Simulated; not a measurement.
# Band structure of BAs

Three layers of BAs; a = 3.351 Å in the plane. These bands were computed with PBEsol (a plane-wave cutoff of 420 eV and 6 × 6 × 1 k-points). Dots are the computed points. Zero is the top of the valence band.

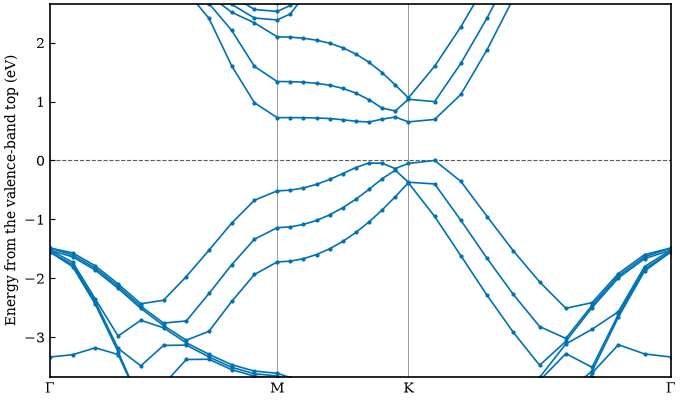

Along this path the valence-band top lies between K and Γ (about 10 % of the way from K) and the conduction-band bottom between K and M (about 30 % of the way from K). That makes an indirect gap of 0.65 eV. Vertical transitions start at 0.70 eV, between K and M (about 30 % of the way from K). Another minimum, at K, lies only 2 meV higher. PBEsol as a rule gives too small a gap, so the measured one is probably larger. The run leaves out spin–orbit coupling, which splits some of these bands by up to a few tenths of an eV.

| point | highest filled (eV) | lowest empty (eV) | difference (eV) |
| --- | --- | --- | --- |
| Γ | −1.49 | 3.61 | 5.09 |
| M | −0.52 | 0.73 | 1.24 |
| K | −0.05 | 0.65 | 0.71 |

Some of these levels lie outside the frame of the plot.

Cost of the run (SCF and bands, PBEsol, BAs, 6 atoms, k-mesh 6×6×1, cutoff 420 eV): 10 s of wall time on 4 threads of Arm Neoverse V1, shared host.
